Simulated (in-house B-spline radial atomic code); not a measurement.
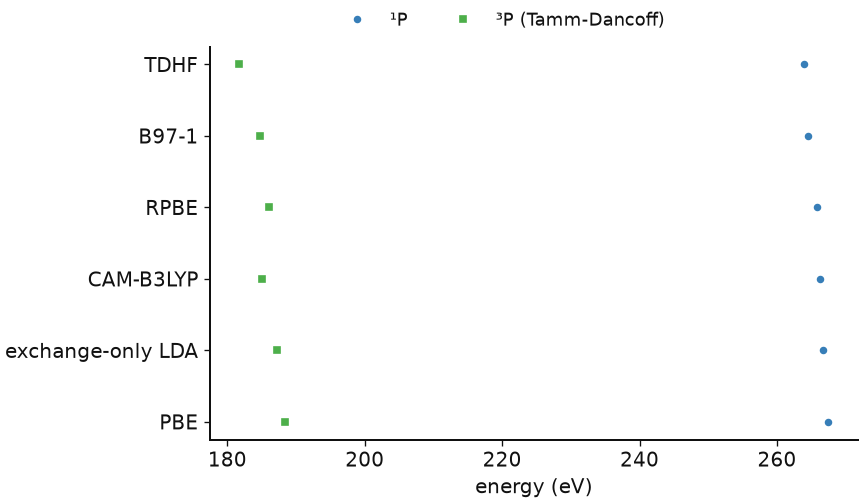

The closed-shell system Ts¹⁰⁵⁺, [Ne] 3s2. All runs are linear response, non-relativistic, without spin-orbit coupling, computed with an in-house B-spline radial code. The plot shows the lowest ¹P (full response) and ³P (Tamm-Dancoff) excitations, 3s→3p, by B97-1, CAM-B3LYP, PBE, RPBE, TDHF and exchange-only LDA.

How far do the methods spread?

The ¹P energy runs from 263.9 eV (TDHF) to 267.5 eV (PBE), the ³P energy from 181.8 eV (TDHF) to 188.3 eV (PBE). The gap between the two (full singlet less Tamm-Dancoff triplet) is smallest for PBE (79.2 eV) and largest for TDHF (82.1 eV). Relativity, absent here, matters at this nuclear charge.

Timing: 6 timed runs behind this needed 0.2 to 0.5 s of wall time each (median 0.3 s), on one thread of Arm Neoverse N1. The hosts were shared, so the times are rough.
